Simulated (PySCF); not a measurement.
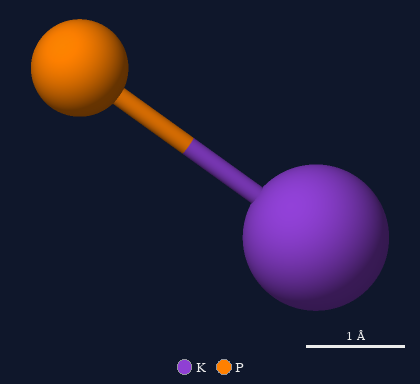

A diatomic species, drawn at its CCSD/STO-3G (UHF) bond length. The species has charge +1 and is a spin quartet. Singly occupied orbitals: π↑↑ σ↑. Program: PySCF 2.14.0; non-relativistic.

Give the equilibrium distance and the harmonic wavenumber with CCSD/STO-3G (UHF); HF/STO-3G (UHF); HSE06/STO-3G (UKS); MP2/STO-3G (UHF); PBE/STO-3G (UKS); PBE0/STO-3G (UKS); SCS-MP2/STO-3G (UHF); r2SCAN/STO-3G (UKS); r2SCAN0/STO-3G (UKS).

The species is KP⁺.

```json
{"level": "CCSD/STO-3G (UHF)", "r_e (Å)": "2.984", "ω_e (cm⁻¹)": "253"}
{"level": "HF/STO-3G (UHF)", "r_e (Å)": "3.003", "ω_e (cm⁻¹)": "243"}
{"level": "HSE06/STO-3G (UKS)", "r_e (Å)": "2.977", "ω_e (cm⁻¹)": "239"}
{"level": "MP2/STO-3G (UHF)", "r_e (Å)": "2.990", "ω_e (cm⁻¹)": "250"}
{"level": "PBE/STO-3G (UKS)", "r_e (Å)": "2.985", "ω_e (cm⁻¹)": "234"}
{"level": "PBE0/STO-3G (UKS)", "r_e (Å)": "2.977", "ω_e (cm⁻¹)": "239"}
{"level": "SCS-MP2/STO-3G (UHF)", "r_e (Å)": "2.990", "ω_e (cm⁻¹)": "250"}
{"level": "r2SCAN/STO-3G (UKS)", "r_e (Å)": "2.990", "ω_e (cm⁻¹)": "237"}
{"level": "r2SCAN0/STO-3G (UKS)", "r_e (Å)": "2.981", "ω_e (cm⁻¹)": "241"}
```

The run warned: fragment energies failed.
